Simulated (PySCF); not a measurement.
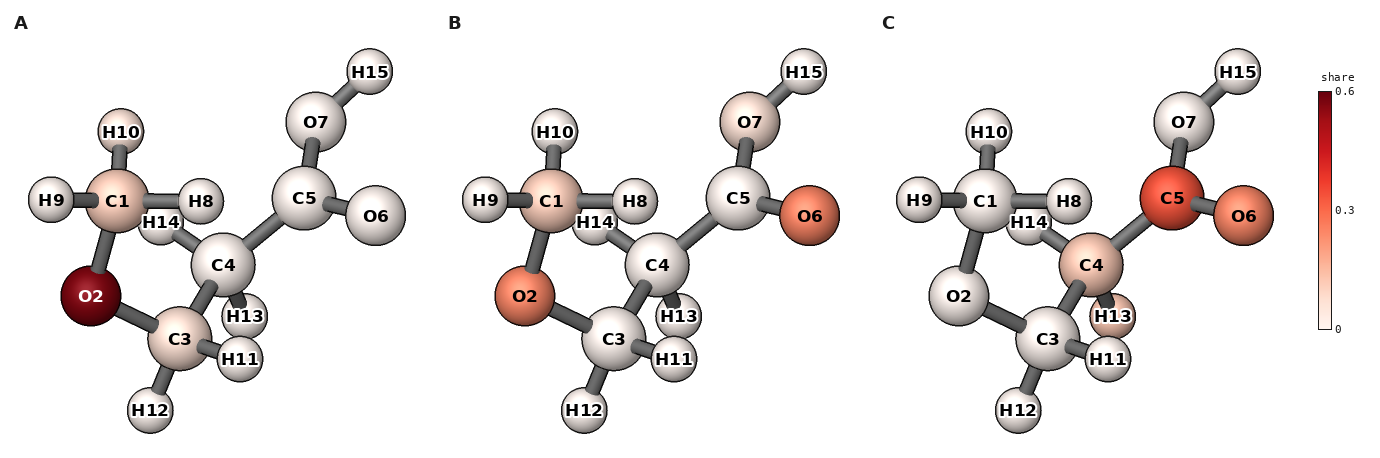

Each panel colours the atoms by their Löwdin share in one orbital (up to four of the largest shares; other atoms are shown as zero). Geometry: a distorted geometry made from a computed GFN2-xTB structure, not a minimum. Method: ωB97X-D/def2-SVPD (PySCF 2.14.0).

### The panels show the HOMO−2, HOMO, LUMO, in some order. Which is which?

A: HOMO, −9.57 eV; O2 0.57, C1 0.11, C3 0.07, H10 0.06
B: HOMO−2, −11.08 eV; O6 0.25, O2 0.24, C1 0.11, O7 0.07
C: LUMO, 0.64 eV; C5 0.33, O6 0.24, H13 0.12, C4 0.12

Timing: the TDDFT wB97X-D/def2-SVPD run behind this (15 atoms in its input) took 34 s on one thread (processor not recorded).
